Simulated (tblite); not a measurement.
# Run report: C₆H₁₂O, geometry relaxation

C₆H₁₂O, computed with GFN2-xTB geometry optimisation, gas phase (tblite 0.8.0).

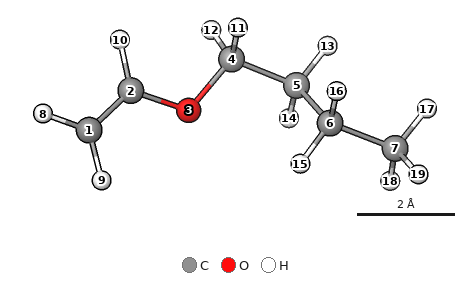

**Figure 1.** The starting structure (ball-and-stick view, seen at a tilt; atoms are numbered from 1 in the order of the input).

The input:
```
{"job": {"xc": "GFN2-xTB", "basis": "xTB", "kind": "relax"}, "charge": 0, "multiplicity": 1}
C      3.438400    -0.052800    -1.275500
C      2.582700    -0.526800    -0.369700
O      1.243200    -0.490900    -0.540400
C      0.505400    -0.748200     0.648700
C     -0.990400    -0.625400     0.384500
C     -1.385800     0.802000    -0.018500
C     -2.877000     0.924600    -0.259800
H      4.508700    -0.091200    -1.122300
H      3.061900     0.394600    -2.188700
H      2.923300    -0.992700     0.562800
H      0.801200    -0.054500     1.443600
H      0.715000    -1.781600     0.993900
H     -1.553500    -0.925800     1.279800
H     -1.262100    -1.305500    -0.439600
H     -0.852500     1.113200    -0.923500
H     -1.090600     1.501200     0.789900
H     -3.440500     0.664900     0.648800
H     -3.200100     0.253000    -1.065800
H     -3.137100     1.951000    -0.528400
```

The first line tells a small driver script what to run in tblite; the rest is the geometry in Å.

Hardware: 1 CPU thread, shared host.

Launch command:
```bash
OMP_NUM_THREADS=1 python <driver script> task.json out
```

Log:
```
step      E/eV     max force
  0    -625.78054    0.758
  1    -625.80520    0.425
  2    -625.81199    0.332
  3    -625.81600    0.121
  4    -625.81780    0.094
  5    -625.81897    0.079
  6    -625.81999    0.066
  7    -625.82052    0.054
  8    -625.82101    0.054
  9    -625.82148    0.047
 10    -625.82192    0.055
 11    -625.82230    0.058
 12    -625.82269    0.065
 13    -625.82317    0.065
 14    -625.82372    0.055
 15    -625.82429    0.059
 16    -625.82480    0.058
 17    -625.82526    0.057
 18    -625.82567    0.055
 19    -625.82603    0.057
 20    -625.82636    0.051
 21    -625.82669    0.048
 22    -625.82704    0.053
 23    -625.82738    0.053
 24    -625.82764    0.039
 25    -625.82764    0.039
 26    -625.82774    0.028
 27    -625.82787    0.019
 28    -625.82791    0.017
 29    -625.82800    0.018
 30    -625.82803    0.023
 31    -625.82807    0.018
 32    -625.82811    0.017
 33    -625.82816    0.022
 34    -625.82820    0.024
 35    -625.82826    0.021
 36    -625.82832    0.022
 37    -625.82839    0.017
 38    -625.82846    0.022
 39    -625.82852    0.023
 40    -625.82858    0.021
 41    -625.82865    0.021
 42    -625.82875    0.022
 43    -625.82888    0.031
 44    -625.82903    0.034
 45    -625.82918    0.028
 46    -625.82933    0.034
 47    -625.82949    0.031
 48    -625.82967    0.034
 49    -625.82988    0.038
 50    -625.83008    0.032
 51    -625.83025    0.027
 52    -625.83037    0.023
 53    -625.83045    0.023
 54    -625.83056    0.023
 55    -625.83070    0.030
 56    -625.83085    0.027
 57    -625.83096    0.022
 58    -625.83104    0.022
 59    -625.83111    0.019
 60    -625.83118    0.018
 61    -625.83123    0.015
 62    -625.83127    0.013
 63    -625.83131    0.013
 64    -625.83137    0.022
 65    -625.83144    0.030
 66    -625.83152    0.029
 67    -625.83161    0.020
 68    -625.83168    0.022
 69    -625.83174    0.017
 70    -625.83181    0.019
 71    -625.83189    0.019
 72    -625.83196    0.016
 73    -625.83202    0.018
 74    -625.83208    0.019
 75    -625.83212    0.013
 76    -625.83216    0.013
 77    -625.83219    0.011
 78    -625.83221    0.011
 79    -625.83222    0.010
 80    -625.83223    0.008
 81    -625.83224    0.009
 82    -625.83225    0.010
 83    -625.83227    0.009
 84    -625.83228    0.008
 85    -625.83230    0.010
 86    -625.83233    0.013
 87    -625.83236    0.012
 88    -625.83237    0.007
 89    -625.83238    0.007
 90    -625.83239    0.007
 91    -625.83239    0.007
 92    -625.83240    0.006
 93    -625.83241    0.006
 94    -625.83241    0.005
 95    -625.83242    0.005
 96    -625.83242    0.005
 97    -625.83243    0.004
```

Trajectory as extended XYZ (Å, eV, eV/Å), 6 of the 12 frames kept, from step=0 to step=97:
```
19
Properties=species:S:1:pos:R:3:forces:R:3 step=0 energy=-625.78054
C     3.4384   -0.0528   -1.2755   -0.3200  -0.0610   0.1940
C     2.5827   -0.5268   -0.3697    0.7310   0.0700  -0.1890
O     1.2432   -0.4909   -0.5404   -0.3380   0.0360   0.3600
C     0.5054   -0.7482    0.6487   -0.1280  -0.4880  -0.0500
C    -0.9904   -0.6254    0.3845   -0.2050   0.1410  -0.4920
C    -1.3858    0.8020   -0.0185    0.2710   0.2690   0.3600
C    -2.8770    0.9246   -0.2598   -0.4930  -0.0830   0.0980
H     4.5087   -0.0912   -1.1223   -0.3530  -0.0550  -0.0550
H     3.0619    0.3946   -2.1887    0.1840  -0.1170   0.2500
H     2.9233   -0.9927    0.5628   -0.0150   0.1730  -0.2590
H     0.8012   -0.0545    1.4436    0.0630   0.0880  -0.0110
H     0.7150   -1.7816    0.9939    0.0560   0.2280  -0.0450
H    -1.5535   -0.9258    1.2798    0.2340   0.0680  -0.1910
H    -1.2621   -1.3055   -0.4396    0.0960   0.1510   0.2780
H    -0.8525    1.1132   -0.9235    0.0330  -0.2140   0.1540
H    -1.0906    1.5012    0.7899   -0.1040  -0.3000  -0.3050
H    -3.4405    0.6649    0.6488    0.1730   0.0450  -0.3000
H    -3.2001    0.2530   -1.0658    0.0930   0.2260   0.2250
H    -3.1371    1.9510   -0.5284    0.0220  -0.1770  -0.0230
19
Properties=species:S:1:pos:R:3:forces:R:3 step=17 energy=-625.82526
C     3.4187   -0.0563   -1.2886   -0.0210  -0.0090   0.0010
C     2.5848   -0.5048   -0.3640    0.0200   0.0130   0.0030
O     1.2350   -0.4462   -0.4933    0.0430   0.0090   0.0370
C     0.4936   -0.7545    0.6713   -0.0140   0.0290   0.0060
C    -0.9943   -0.6262    0.3656   -0.0120   0.0050  -0.0060
C    -1.3798    0.8026   -0.0120   -0.0190  -0.0060  -0.0160
C    -2.8785    0.9282   -0.2596    0.0350   0.0040   0.0060
H     4.4802   -0.1480   -1.1589   -0.0130   0.0050   0.0090
H     3.0643    0.4005   -2.1936   -0.0310  -0.0180  -0.0200
H     2.9545   -0.9528    0.5543   -0.0300  -0.0190   0.0090
H     0.7646   -0.0580    1.4794    0.0120  -0.0210  -0.0050
H     0.7212   -1.7779    1.0069    0.0250   0.0150  -0.0230
H    -1.5547   -0.9450    1.2470    0.0070   0.0170   0.0160
H    -1.2478   -1.2974   -0.4555    0.0260  -0.0120  -0.0340
H    -0.8290    1.0876   -0.9094   -0.0040  -0.0020   0.0020
H    -1.0831    1.4826    0.7901   -0.0170  -0.0110   0.0100
H    -3.4318    0.6624    0.6392   -0.0210   0.0050  -0.0190
H    -3.1899    0.2646   -1.0640    0.0060   0.0170   0.0190
H    -3.1379    1.9480   -0.5351    0.0080  -0.0190   0.0060
19
Properties=species:S:1:pos:R:3:forces:R:3 step=35 energy=-625.82826
C     3.4101   -0.0696   -1.2985    0.0040  -0.0010   0.0060
C     2.5889   -0.4918   -0.3514   -0.0100  -0.0030  -0.0060
O     1.2410   -0.4033   -0.4683   -0.0180   0.0060   0.0000
C     0.4961   -0.7452    0.6826   -0.0080  -0.0010   0.0060
C    -0.9899   -0.6297    0.3619   -0.0020   0.0020  -0.0030
C    -1.3812    0.7996   -0.0076    0.0050   0.0060   0.0040
C    -2.8769    0.9289   -0.2644    0.0030  -0.0060   0.0010
H     4.4720   -0.1685   -1.1872    0.0190   0.0000  -0.0090
H     3.0351    0.3769   -2.2008    0.0040  -0.0070  -0.0070
H     2.9556   -0.9420    0.5667    0.0090   0.0050   0.0020
H     0.7540   -0.0662    1.5091    0.0020   0.0030   0.0020
H     0.7368   -1.7726    0.9942   -0.0010  -0.0030   0.0010
H    -1.5561   -0.9613    1.2349   -0.0030   0.0090  -0.0060
H    -1.2218   -1.2954   -0.4709    0.0010  -0.0020  -0.0030
H    -0.8248    1.0936   -0.8982    0.0000   0.0010  -0.0030
H    -1.0921    1.4731    0.8023   -0.0060   0.0020   0.0180
H    -3.4407    0.6626    0.6273   -0.0080  -0.0010  -0.0030
H    -3.1850    0.2702   -1.0731    0.0030  -0.0040  -0.0040
H    -3.1310    1.9500   -0.5388    0.0070  -0.0050   0.0040
19
Properties=species:S:1:pos:R:3:forces:R:3 step=61 energy=-625.83123
C     3.4102   -0.1245   -1.3354    0.0000   0.0040   0.0030
C     2.5913   -0.4669   -0.3543   -0.0030  -0.0020   0.0000
O     1.2430   -0.3737   -0.4640   -0.0060   0.0030  -0.0110
C     0.5019   -0.7297    0.6856    0.0080   0.0010  -0.0020
C    -0.9842   -0.6128    0.3682    0.0060  -0.0110   0.0000
C    -1.3956    0.8240    0.0572    0.0010  -0.0080  -0.0050
C    -2.8764    0.9143   -0.2869   -0.0060   0.0040   0.0000
H     4.4727   -0.2169   -1.2208    0.0040   0.0000   0.0000
H     3.0353    0.2526   -2.2688   -0.0070  -0.0040  -0.0020
H     2.9624   -0.8474    0.5930    0.0120   0.0000   0.0030
H     0.7643   -0.0637    1.5208   -0.0030   0.0050   0.0060
H     0.7425   -1.7624    0.9789    0.0010  -0.0010   0.0130
H    -1.5516   -0.9890    1.2218   -0.0010   0.0000   0.0030
H    -1.2031   -1.2437   -0.4947   -0.0010  -0.0060  -0.0030
H    -0.7972    1.1823   -0.7811   -0.0020   0.0080  -0.0050
H    -1.1812    1.4602    0.9194    0.0020  -0.0110  -0.0020
H    -3.4842    0.5978    0.5582   -0.0080  -0.0010   0.0020
H    -3.1110    0.2739   -1.1341    0.0050   0.0050  -0.0080
H    -3.1488    1.9348   -0.5433   -0.0020   0.0130   0.0070
19
Properties=species:S:1:pos:R:3:forces:R:3 step=79 energy=-625.83222
C     3.4054   -0.1450   -1.3500    0.0010   0.0000   0.0000
C     2.5931   -0.4583   -0.3538   -0.0030   0.0040   0.0010
O     1.2438   -0.3747   -0.4618   -0.0040  -0.0070  -0.0060
C     0.5038   -0.7206    0.6917    0.0030   0.0000   0.0010
C    -0.9824   -0.6188    0.3673    0.0030   0.0000  -0.0020
C    -1.4016    0.8202    0.0761    0.0000   0.0000   0.0020
C    -2.8753    0.9166   -0.2958    0.0000   0.0000  -0.0020
H     4.4691   -0.2261   -1.2380    0.0020   0.0020   0.0030
H     3.0233    0.1959   -2.2945   -0.0050  -0.0020   0.0000
H     2.9714   -0.8027    0.6044    0.0000  -0.0010   0.0010
H     0.7568   -0.0393    1.5175    0.0040   0.0000   0.0050
H     0.7530   -1.7461    1.0022   -0.0010  -0.0030   0.0000
H    -1.5510   -1.0125    1.2123    0.0000   0.0050  -0.0040
H    -1.1883   -1.2404   -0.5056   -0.0010   0.0000  -0.0020
H    -0.7885    1.2017   -0.7415   -0.0040   0.0010  -0.0010
H    -1.2081    1.4366    0.9572    0.0040   0.0060   0.0010
H    -3.5008    0.5597    0.5200    0.0030  -0.0030  -0.0020
H    -3.0870    0.3158   -1.1772    0.0020  -0.0020  -0.0020
H    -3.1466    1.9474   -0.5107   -0.0040   0.0000   0.0040
19
Properties=species:S:1:pos:R:3:forces:R:3 step=97 energy=-625.83243
C     3.4032   -0.1473   -1.3511   -0.0010   0.0000   0.0020
C     2.5931   -0.4587   -0.3525    0.0010   0.0010  -0.0020
O     1.2435   -0.3879   -0.4638   -0.0020   0.0000  -0.0020
C     0.5037   -0.7230    0.6928    0.0000  -0.0010  -0.0010
C    -0.9815   -0.6160    0.3667   -0.0020  -0.0020   0.0000
C    -1.3998    0.8235    0.0767   -0.0010  -0.0010   0.0010
C    -2.8736    0.9162   -0.2963    0.0010   0.0000   0.0000
H     4.4677   -0.2168   -1.2385    0.0010   0.0000   0.0020
H     3.0166    0.1808   -2.2984    0.0010   0.0000  -0.0020
H     2.9729   -0.7914    0.6092    0.0020   0.0020   0.0030
H     0.7609   -0.0387    1.5149    0.0010   0.0000   0.0010
H     0.7471   -1.7483    1.0089    0.0030  -0.0020  -0.0010
H    -1.5530   -1.0093    1.2097   -0.0010   0.0010   0.0030
H    -1.1871   -1.2363   -0.5072   -0.0020  -0.0010  -0.0020
H    -0.7872    1.2069   -0.7404   -0.0010   0.0000   0.0000
H    -1.2073    1.4393    0.9585    0.0000   0.0010   0.0000
H    -3.4972    0.5411    0.5128    0.0010   0.0020  -0.0020
H    -3.0789    0.3273   -1.1874   -0.0010   0.0020   0.0020
H    -3.1529    1.9481   -0.4951    0.0010  -0.0020   0.0010
```

Results in brief:

```json
{"quantity": "outcome", "value": "converged"}
{"quantity": "total energy", "value": "−625.8324 eV"}
{"quantity": "wall time", "value": "0.58 s"}
{"quantity": "peak memory", "value": "0.19 GiB"}
```

Hardware: one thread of AMD EPYC 7R43. The machine was shared with other jobs.
